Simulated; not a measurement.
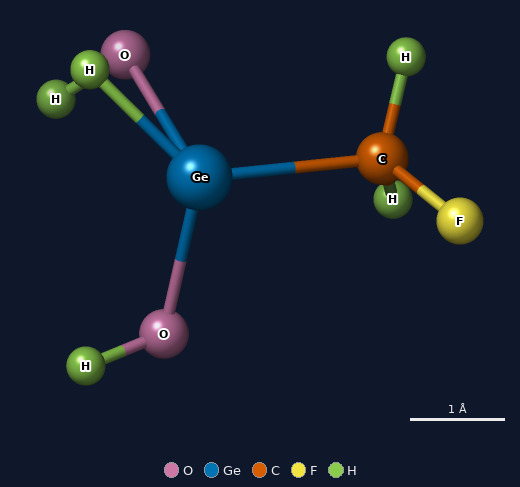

*The structure as given in the input (ball-and-stick view, seen at a tilt). Sticks mark near contacts.*

# Run report: CH₅FGeO₂, molecular dynamics (part 1 of 4)

The run: molecular dynamics of CH₅FGeO₂. Method and program: RKS BLYP/def2-SVP.

It belongs to a series of runs on one base structure; here: dynamics from the highest image of the converged band.

### Input
```yaml
crystal:
  periodic: [false, false, false]
  atoms:
    - { symbol: O, position_ang: [0.447034, 1.623444, 0.859728] }
    - { symbol: Ge, position_ang: [0.409496, -0.404249, 0.472509] }
    - { symbol: O, position_ang: [-1.239316, -0.963767, 1.011049] }
    - { symbol: C, position_ang: [0.174405, -0.300162, -1.529307] }
    - { symbol: F, position_ang: [0.275544, -1.558487, -2.117805] }
    - { symbol: H, position_ang: [-0.187716, 1.784211, 1.594278] }
    - { symbol: H, position_ang: [1.309471, 0.555743, 1.44433] }
    - { symbol: H, position_ang: [-1.21283, -1.299213, 1.928942] }
    - { symbol: H, position_ang: [-0.83681, 0.127818, -1.711848] }
    - { symbol: H, position_ang: [0.943823, 0.38346, -1.948876] }
basis:
  gaussian: { orbitals: def2-SVP }
hamiltonian:
  xc: blyp
md:
  timestep: 0.5
  n_steps: 200
  ensemble: nve
  temperature: 300.0
  initial_velocities: maxwell_boltzmann
  seed: 3006
```

Run on 2 threads of Arm Neoverse V1, 24 GiB of memory available, shared host.

Launch command:
```bash
dft run input.yaml --threads 2 --pin off --max-ram 3072MiB --backend cpu --events-out ev --progress --plain --runs-dir out
```

### Log
```
Engine: dft, aarch64-unknown-linux-gnu
Functional definition: BLYP
  parameter beta = 0.0042
  parameter a = 0.04918
  parameter b = 0.132
  parameter c = 0.2533
  parameter d = 0.349
  exchange = b88_x(beta = beta)
  correlation = lyp_c(a = a, b = b, c = c, d = d)
1233 factors; their error is unknown
mean field evaluation 1: about -64417.4287 eV, gradient 9.1e1 eV
mean field evaluation 2: about -64308.7305 eV, gradient 2.2e2 eV
mean field evaluation 4: about -64429.1379 eV, gradient 4.0e1 eV
mean field evaluation 8: about -64432.9773 eV, gradient 8.2e-1 eV
mean field evaluation 16: about -64432.9091 eV, gradient 2.4e-3 eV
mean field -64432.90909604 eV, -2367.8657350852 hartree, gradient 2.3e-5 eV, S^2 0.000000; 0 other end points of the search recorded, 0 dependent functions left out
the calculation of the forces begins
reference -64432.90940288 eV, -2367.8657463611 hartree; 34, 34 occupied and 79, 79 virtual orbitals, 1233 factors
md step     0: t =     0.00 fs  T =   300.0 K  F+E_penalty+E_count = -64432.90909604 eV  E_kin = 0.310224 eV  conserved = -64432.59887205 eV  (31 SCF iters)
these checks for a lower state are left out or cut short: starts, cluster_reference, orbital_swaps, neighbouring_geometries, increment
1233 factors; their error is unknown
mean field -64432.90341902 eV, -2367.8655264586 hartree, gradient 2.1e-5 eV, S^2 0.000000; 0 other end points of the search recorded, 0 dependent functions left out
the calculation of the forces begins
reference -64432.90372464 eV, -2367.8655376898 hartree; 34, 34 occupied and 79, 79 virtual orbitals, 1233 factors
md step     1: t =     0.50 fs  T =   294.6 K  F+E_penalty+E_count = -64432.90341902 eV  E_kin = 0.304647 eV  conserved = -64432.59877214 eV  (34 SCF iters)
[... from here on the SCF iterations and repeated set-up lines of each step are left out, up to the last step ...]
md step     2: t =     1.00 fs  T =   279.9 K  F+E_penalty+E_count = -64432.88793474 eV  E_kin = 0.289470 eV  conserved = -64432.59846450 eV  (34 SCF iters)
md step     3: t =     1.50 fs  T =   260.5 K  F+E_penalty+E_count = -64432.86746008 eV  E_kin = 0.269390 eV  conserved = -64432.59807051 eV  (34 SCF iters)
md step     4: t =     2.00 fs  T =   242.0 K  F+E_penalty+E_count = -64432.84807045 eV  E_kin = 0.250294 eV  conserved = -64432.59777635 eV  (34 SCF iters)
md step     5: t =     2.50 fs  T =   228.8 K  F+E_penalty+E_count = -64432.83430139 eV  E_kin = 0.236584 eV  conserved = -64432.59771733 eV  (34 SCF iters)
md step     6: t =     3.00 fs  T =   221.7 K  F+E_penalty+E_count = -64432.82711003 eV  E_kin = 0.229219 eV  conserved = -64432.59789099 eV  (34 SCF iters)
md step     7: t =     3.50 fs  T =   218.3 K  F+E_penalty+E_count = -64432.82389235 eV  E_kin = 0.225725 eV  conserved = -64432.59816722 eV  (34 SCF iters)
md step     8: t =     4.00 fs  T =   214.7 K  F+E_penalty+E_count = -64432.82042442 eV  E_kin = 0.222041 eV  conserved = -64432.59838301 eV  (34 SCF iters)
md step     9: t =     4.50 fs  T =   207.8 K  F+E_penalty+E_count = -64432.81333417 eV  E_kin = 0.214895 eV  conserved = -64432.59843906 eV  (34 SCF iters)
md step    10: t =     5.00 fs  T =   196.6 K  F+E_penalty+E_count = -64432.80166562 eV  E_kin = 0.203334 eV  conserved = -64432.59833115 eV  (34 SCF iters)
md step    11: t =     5.50 fs  T =   182.7 K  F+E_penalty+E_count = -64432.78700785 eV  E_kin = 0.188884 eV  conserved = -64432.59812383 eV  (34 SCF iters)
md step    12: t =     6.00 fs  T =   168.9 K  F+E_penalty+E_count = -64432.77253543 eV  E_kin = 0.174630 eV  conserved = -64432.59790532 eV  (34 SCF iters)
md step    13: t =     6.50 fs  T =   158.5 K  F+E_penalty+E_count = -64432.76163774 eV  E_kin = 0.163885 eV  conserved = -64432.59775269 eV  (34 SCF iters)
md step    14: t =     7.00 fs  T =   153.7 K  F+E_penalty+E_count = -64432.75670011 eV  E_kin = 0.158989 eV  conserved = -64432.59771150 eV  (33 SCF iters)
md step    15: t =     7.50 fs  T =   155.3 K  F+E_penalty+E_count = -64432.75836337 eV  E_kin = 0.160573 eV  conserved = -64432.59779045 eV  (33 SCF iters)
md step    16: t =     8.00 fs  T =   161.9 K  F+E_penalty+E_count = -64432.76538800 eV  E_kin = 0.167429 eV  conserved = -64432.59795919 eV  (33 SCF iters)
md step    17: t =     8.50 fs  T =   171.2 K  F+E_penalty+E_count = -64432.77514795 eV  E_kin = 0.176993 eV  conserved = -64432.59815499 eV  (33 SCF iters)
md step    18: t =     9.00 fs  T =   180.2 K  F+E_penalty+E_count = -64432.78465675 eV  E_kin = 0.186364 eV  conserved = -64432.59829252 eV  (32 SCF iters)
md step    19: t =     9.50 fs  T =   187.2 K  F+E_penalty+E_count = -64432.79187698 eV  E_kin = 0.193576 eV  conserved = -64432.59830124 eV  (32 SCF iters)
md step    20: t =    10.00 fs  T =   192.1 K  F+E_penalty+E_count = -64432.79678281 eV  E_kin = 0.198615 eV  conserved = -64432.59816737 eV  (33 SCF iters)
md step    21: t =    10.50 fs  T =   196.9 K  F+E_penalty+E_count = -64432.80153970 eV  E_kin = 0.203583 eV  conserved = -64432.59795628 eV  (32 SCF iters)
md step    22: t =    11.00 fs  T =   204.7 K  F+E_penalty+E_count = -64432.80946948 eV  E_kin = 0.211683 eV  conserved = -64432.59778613 eV  (32 SCF iters)
md step    23: t =    11.50 fs  T =   218.1 K  F+E_penalty+E_count = -64432.82326053 eV  E_kin = 0.225514 eV  conserved = -64432.59774656 eV  (33 SCF iters)
md step    24: t =    12.00 fs  T =   237.7 K  F+E_penalty+E_count = -64432.84362692 eV  E_kin = 0.245798 eV  conserved = -64432.59782930 eV  (33 SCF iters)
md step    25: t =    12.50 fs  T =   262.5 K  F+E_penalty+E_count = -64432.86941595 eV  E_kin = 0.271476 eV  conserved = -64432.59794010 eV  (32 SCF iters)
md step    26: t =    13.00 fs  T =   291.1 K  F+E_penalty+E_count = -64432.89899738 eV  E_kin = 0.301018 eV  conserved = -64432.59797928 eV  (33 SCF iters)
md step    27: t =    13.50 fs  T =   322.9 K  F+E_penalty+E_count = -64432.93177411 eV  E_kin = 0.333863 eV  conserved = -64432.59791153 eV  (33 SCF iters)
md step    28: t =    14.00 fs  T =   358.8 K  F+E_penalty+E_count = -64432.96877414 eV  E_kin = 0.371003 eV  conserved = -64432.59777125 eV  (34 SCF iters)
md step    29: t =    14.50 fs  T =   400.9 K  F+E_penalty+E_count = -64433.01218511 eV  E_kin = 0.414562 eV  conserved = -64432.59762326 eV  (34 SCF iters)
md step    30: t =    15.00 fs  T =   451.5 K  F+E_penalty+E_count = -64433.06438410 eV  E_kin = 0.466862 eV  conserved = -64432.59752195 eV  (34 SCF iters)
md step    31: t =    15.50 fs  T =   512.1 K  F+E_penalty+E_count = -64433.12707065 eV  E_kin = 0.529575 eV  conserved = -64432.59749603 eV  (34 SCF iters)
md step    32: t =    16.00 fs  T =   583.3 K  F+E_penalty+E_count = -64433.20077639 eV  E_kin = 0.603225 eV  conserved = -64432.59755092 eV  (34 SCF iters)
md step    33: t =    16.50 fs  T =   664.4 K  F+E_penalty+E_count = -64433.28474502 eV  E_kin = 0.687067 eV  conserved = -64432.59767786 eV  (34 SCF iters)
md step    34: t =    17.00 fs  T =   753.6 K  F+E_penalty+E_count = -64433.37709166 eV  E_kin = 0.779241 eV  conserved = -64432.59785052 eV  (34 SCF iters)
md step    35: t =    17.50 fs  T =   848.3 K  F+E_penalty+E_count = -64433.47524331 eV  E_kin = 0.877215 eV  conserved = -64432.59802785 eV  (34 SCF iters)
md step    36: t =    18.00 fs  T =   946.3 K  F+E_penalty+E_count = -64433.57665380 eV  E_kin = 0.978500 eV  conserved = -64432.59815366 eV  (32 SCF iters)
md step    37: t =    18.50 fs  T =  1045.9 K  F+E_penalty+E_count = -64433.67968576 eV  E_kin = 1.081499 eV  conserved = -64432.59818647 eV  (33 SCF iters)
md step    38: t =    19.00 fs  T =  1147.0 K  F+E_penalty+E_count = -64433.78424067 eV  E_kin = 1.186106 eV  conserved = -64432.59813457 eV  (31 SCF iters)
md step    39: t =    19.50 fs  T =  1250.9 K  F+E_penalty+E_count = -64433.89158889 eV  E_kin = 1.293511 eV  conserved = -64432.59807828 eV  (32 SCF iters)
md step    40: t =    20.00 fs  T =  1358.6 K  F+E_penalty+E_count = -64434.00306879 eV  E_kin = 1.404914 eV  conserved = -64432.59815461 eV  (33 SCF iters)
md step    41: t =    20.50 fs  T =  1469.5 K  F+E_penalty+E_count = -64434.11802002 eV  E_kin = 1.519555 eV  conserved = -64432.59846549 eV  (32 SCF iters)
md step    42: t =    21.00 fs  T =  1579.4 K  F+E_penalty+E_count = -64434.23226605 eV  E_kin = 1.633276 eV  conserved = -64432.59899031 eV  (31 SCF iters)
md step    43: t =    21.50 fs  T =  1681.5 K  F+E_penalty+E_count = -64434.33839929 eV  E_kin = 1.738809 eV  conserved = -64432.59959020 eV  (31 SCF iters)
md step    44: t =    22.00 fs  T =  1767.6 K  F+E_penalty+E_count = -64434.42788751 eV  E_kin = 1.827812 eV  conserved = -64432.60007599 eV  (31 SCF iters)
md step    45: t =    22.50 fs  T =  1831.2 K  F+E_penalty+E_count = -64434.49390436 eV  E_kin = 1.893589 eV  conserved = -64432.60031495 eV  (31 SCF iters)
md step    46: t =    23.00 fs  T =  1869.4 K  F+E_penalty+E_count = -64434.53337200 eV  E_kin = 1.933097 eV  conserved = -64432.60027461 eV  (31 SCF iters)
md step    47: t =    23.50 fs  T =  1883.3 K  F+E_penalty+E_count = -64434.54746219 eV  E_kin = 1.947449 eV  conserved = -64432.60001361 eV  (31 SCF iters)
md step    48: t =    24.00 fs  T =  1877.0 K  F+E_penalty+E_count = -64434.54066615 eV  E_kin = 1.941017 eV  conserved = -64432.59964928 eV  (31 SCF iters)
md step    49: t =    24.50 fs  T =  1856.4 K  F+E_penalty+E_count = -64434.51896486 eV  E_kin = 1.919656 eV  conserved = -64432.59930912 eV  (30 SCF iters)
md step    50: t =    25.00 fs  T =  1826.5 K  F+E_penalty+E_count = -64434.48781848 eV  E_kin = 1.888721 eV  conserved = -64432.59909706 eV  (30 SCF iters)
md step    51: t =    25.50 fs  T =  1790.5 K  F+E_penalty+E_count = -64434.45057928 eV  E_kin = 1.851524 eV  conserved = -64432.59905533 eV  (31 SCF iters)
md step    52: t =    26.00 fs  T =  1749.1 K  F+E_penalty+E_count = -64434.40785356 eV  E_kin = 1.808700 eV  conserved = -64432.59915373 eV  (32 SCF iters)
md step    53: t =    26.50 fs  T =  1700.7 K  F+E_penalty+E_count = -64434.35800965 eV  E_kin = 1.758709 eV  conserved = -64432.59930067 eV  (33 SCF iters)
md step    54: t =    27.00 fs  T =  1643.3 K  F+E_penalty+E_count = -64434.29865103 eV  E_kin = 1.699277 eV  conserved = -64432.59937403 eV  (32 SCF iters)
md step    55: t =    27.50 fs  T =  1575.6 K  F+E_penalty+E_count = -64434.22853595 eV  E_kin = 1.629262 eV  conserved = -64432.59927379 eV  (32 SCF iters)
md step    56: t =    28.00 fs  T =  1499.1 K  F+E_penalty+E_count = -64434.14913166 eV  E_kin = 1.550159 eV  conserved = -64432.59897245 eV  (32 SCF iters)
md step    57: t =    28.50 fs  T =  1418.1 K  F+E_penalty+E_count = -64434.06498151 eV  E_kin = 1.466428 eV  conserved = -64432.59855356 eV  (32 SCF iters)
md step    58: t =    29.00 fs  T =  1338.6 K  F+E_penalty+E_count = -64433.98241043 eV  E_kin = 1.384232 eV  conserved = -64432.59817888 eV  (31 SCF iters)
md step    59: t =    29.50 fs  T =  1265.9 K  F+E_penalty+E_count = -64433.90705213 eV  E_kin = 1.309055 eV  conserved = -64432.59799714 eV  (31 SCF iters)
md step    60: t =    30.00 fs  T =  1202.6 K  F+E_penalty+E_count = -64433.84160315 eV  E_kin = 1.243557 eV  conserved = -64432.59804588 eV  (31 SCF iters)
md step    61: t =    30.50 fs  T =  1147.9 K  F+E_penalty+E_count = -64433.78523657 eV  E_kin = 1.187002 eV  conserved = -64432.59823503 eV  (31 SCF iters)
md step    62: t =    31.00 fs  T =  1099.0 K  F+E_penalty+E_count = -64433.73491840 eV  E_kin = 1.136493 eV  conserved = -64432.59842562 eV  (31 SCF iters)
md step    63: t =    31.50 fs  T =  1053.1 K  F+E_penalty+E_count = -64433.68751531 eV  E_kin = 1.088994 eV  conserved = -64432.59852093 eV  (31 SCF iters)
md step    64: t =    32.00 fs  T =  1008.4 K  F+E_penalty+E_count = -64433.64131806 eV  E_kin = 1.042813 eV  conserved = -64432.59850488 eV  (31 SCF iters)
md step    65: t =    32.50 fs  T =   965.1 K  F+E_penalty+E_count = -64433.59636845 eV  E_kin = 0.997949 eV  conserved = -64432.59841980 eV  (31 SCF iters)
md step    66: t =    33.00 fs  T =   924.0 K  F+E_penalty+E_count = -64433.55385901 eV  E_kin = 0.955534 eV  conserved = -64432.59832528 eV  (31 SCF iters)
md step    67: t =    33.50 fs  T =   886.7 K  F+E_penalty+E_count = -64433.51520855 eV  E_kin = 0.916939 eV  conserved = -64432.59826990 eV  (31 SCF iters)
md step    68: t =    34.00 fs  T =   853.9 K  F+E_penalty+E_count = -64433.48128286 eV  E_kin = 0.883003 eV  conserved = -64432.59827967 eV  (30 SCF iters)
md step    69: t =    34.50 fs  T =   825.5 K  F+E_penalty+E_count = -64433.45195443 eV  E_kin = 0.853595 eV  conserved = -64432.59835952 eV  (30 SCF iters)
md step    70: t =    35.00 fs  T =   800.2 K  F+E_penalty+E_count = -64433.42599090 eV  E_kin = 0.827488 eV  conserved = -64432.59850255 eV  (30 SCF iters)
md step    71: t =    35.50 fs  T =   776.1 K  F+E_penalty+E_count = -64433.40120022 eV  E_kin = 0.802518 eV  conserved = -64432.59868240 eV  (31 SCF iters)
md step    72: t =    36.00 fs  T =   750.4 K  F+E_penalty+E_count = -64433.37486584 eV  E_kin = 0.776010 eV  conserved = -64432.59885587 eV  (31 SCF iters)
md step    73: t =    36.50 fs  T =   720.9 K  F+E_penalty+E_count = -64433.34445799 eV  E_kin = 0.745488 eV  conserved = -64432.59896969 eV  (31 SCF iters)
md step    74: t =    37.00 fs  T =   686.1 K  F+E_penalty+E_count = -64433.30844238 eV  E_kin = 0.709447 eV  conserved = -64432.59899518 eV  (31 SCF iters)
md step    75: t =    37.50 fs  T =   645.7 K  F+E_penalty+E_count = -64433.26669049 eV  E_kin = 0.667732 eV  conserved = -64432.59895839 eV  (31 SCF iters)
md step    76: t =    38.00 fs  T =   600.6 K  F+E_penalty+E_count = -64433.22004109 eV  E_kin = 0.621107 eV  conserved = -64432.59893435 eV  (33 SCF iters)
md step    77: t =    38.50 fs  T =   551.4 K  F+E_penalty+E_count = -64433.16918721 eV  E_kin = 0.570214 eV  conserved = -64432.59897358 eV  (33 SCF iters)
md step    78: t =    39.00 fs  T =   497.9 K  F+E_penalty+E_count = -64433.11394479 eV  E_kin = 0.514908 eV  conserved = -64432.59903658 eV  (31 SCF iters)
md step    79: t =    39.50 fs  T =   439.9 K  F+E_penalty+E_count = -64433.05390713 eV  E_kin = 0.454919 eV  conserved = -64432.59898828 eV  (32 SCF iters)
md step    80: t =    40.00 fs  T =   378.8 K  F+E_penalty+E_count = -64432.99041681 eV  E_kin = 0.391718 eV  conserved = -64432.59869832 eV  (33 SCF iters)
md step    81: t =    40.50 fs  T =   319.4 K  F+E_penalty+E_count = -64432.92846213 eV  E_kin = 0.330318 eV  conserved = -64432.59814416 eV  (32 SCF iters)
md step    82: t =    41.00 fs  T =   270.3 K  F+E_penalty+E_count = -64432.87697062 eV  E_kin = 0.279525 eV  conserved = -64432.59744597 eV  (31 SCF iters)
md step    83: t =    41.50 fs  T =   241.9 K  F+E_penalty+E_count = -64432.84695698 eV  E_kin = 0.250135 eV  conserved = -64432.59682171 eV  (31 SCF iters)
md step    84: t =    42.00 fs  T =   243.4 K  F+E_penalty+E_count = -64432.84820459 eV  E_kin = 0.251714 eV  conserved = -64432.59649032 eV  (32 SCF iters)
md step    85: t =    42.50 fs  T =   279.8 K  F+E_penalty+E_count = -64432.88590859 eV  E_kin = 0.289326 eV  conserved = -64432.59658271 eV  (32 SCF iters)
md step    86: t =    43.00 fs  T =   349.7 K  F+E_penalty+E_count = -64432.95866827 eV  E_kin = 0.361578 eV  conserved = -64432.59708984 eV  (33 SCF iters)
md step    87: t =    43.50 fs  T =   445.5 K  F+E_penalty+E_count = -64433.05858112 eV  E_kin = 0.460702 eV  conserved = -64432.59787951 eV  (33 SCF iters)
md step    88: t =    44.00 fs  T =   555.6 K  F+E_penalty+E_count = -64433.17324825 eV  E_kin = 0.574497 eV  conserved = -64432.59875104 eV  (33 SCF iters)
md step    89: t =    44.50 fs  T =   666.7 K  F+E_penalty+E_count = -64433.28887115 eV  E_kin = 0.689372 eV  conserved = -64432.59949874 eV  (32 SCF iters)
md step    90: t =    45.00 fs  T =   767.4 K  F+E_penalty+E_count = -64433.39347759 eV  E_kin = 0.793519 eV  conserved = -64432.59995893 eV  (31 SCF iters)
md step    91: t =    45.50 fs  T =   850.5 K  F+E_penalty+E_count = -64433.47950514 eV  E_kin = 0.879457 eV  conserved = -64432.60004822 eV  (31 SCF iters)
md step    92: t =    46.00 fs  T =   914.2 K  F+E_penalty+E_count = -64433.54513130 eV  E_kin = 0.945339 eV  conserved = -64432.59979241 eV  (31 SCF iters)
md step    93: t =    46.50 fs  T =   961.8 K  F+E_penalty+E_count = -64433.59387625 eV  E_kin = 0.994540 eV  conserved = -64432.59933602 eV  (31 SCF iters)
md step    94: t =    47.00 fs  T =   999.4 K  F+E_penalty+E_count = -64433.63236315 eV  E_kin = 1.033464 eV  conserved = -64432.59889911 eV  (32 SCF iters)
md step    95: t =    47.50 fs  T =  1033.1 K  F+E_penalty+E_count = -64433.66699580 eV  E_kin = 1.068331 eV  conserved = -64432.59866474 eV  (32 SCF iters)
md step    96: t =    48.00 fs  T =  1066.2 K  F+E_penalty+E_count = -64433.70120515 eV  E_kin = 1.102525 eV  conserved = -64432.59867990 eV  (33 SCF iters)
md step    97: t =    48.50 fs  T =  1098.4 K  F+E_penalty+E_count = -64433.73471681 eV  E_kin = 1.135871 eV  conserved = -64432.59884627 eV  (33 SCF iters)
md step    98: t =    49.00 fs  T =  1127.6 K  F+E_penalty+E_count = -64433.76498611 eV  E_kin = 1.165982 eV  conserved = -64432.59900439 eV  (31 SCF iters)
md step    99: t =    49.50 fs  T =  1151.3 K  F+E_penalty+E_count = -64433.78958494 eV  E_kin = 1.190550 eV  conserved = -64432.59903538 eV  (32 SCF iters)
md step   100: t =    50.00 fs  T =  1169.3 K  F+E_penalty+E_count = -64433.80802968 eV  E_kin = 1.209121 eV  conserved = -64432.59890905 eV  (32 SCF iters)
md step   101: t =    50.50 fs  T =  1183.3 K  F+E_penalty+E_count = -64433.82228664 eV  E_kin = 1.223616 eV  conserved = -64432.59867054 eV  (32 SCF iters)
md step   102: t =    51.00 fs  T =  1196.9 K  F+E_penalty+E_count = -64433.83610400 eV  E_kin = 1.237703 eV  conserved = -64432.59840109 eV  (32 SCF iters)
md step   103: t =    51.50 fs  T =  1214.2 K  F+E_penalty+E_count = -64433.85375876 eV  E_kin = 1.255579 eV  conserved = -64432.59818023 eV  (33 SCF iters)
md step   104: t =    52.00 fs  T =  1238.5 K  F+E_penalty+E_count = -64433.87878522 eV  E_kin = 1.280719 eV  conserved = -64432.59806574 eV  (32 SCF iters)
md step   105: t =    52.50 fs  T =  1271.6 K  F+E_penalty+E_count = -64433.91303498 eV  E_kin = 1.314952 eV  conserved = -64432.59808314 eV  (32 SCF iters)
md step   106: t =    53.00 fs  T =  1313.3 K  F+E_penalty+E_count = -64433.95625544 eV  E_kin = 1.358034 eV  conserved = -64432.59822188 eV  (32 SCF iters)
```

The BLYP/def2-SVP dynamics run behind this (10 atoms in its input) took 7.4 min on 2 threads of Arm Neoverse V1. The machine was shared with other jobs. The program was a development build.
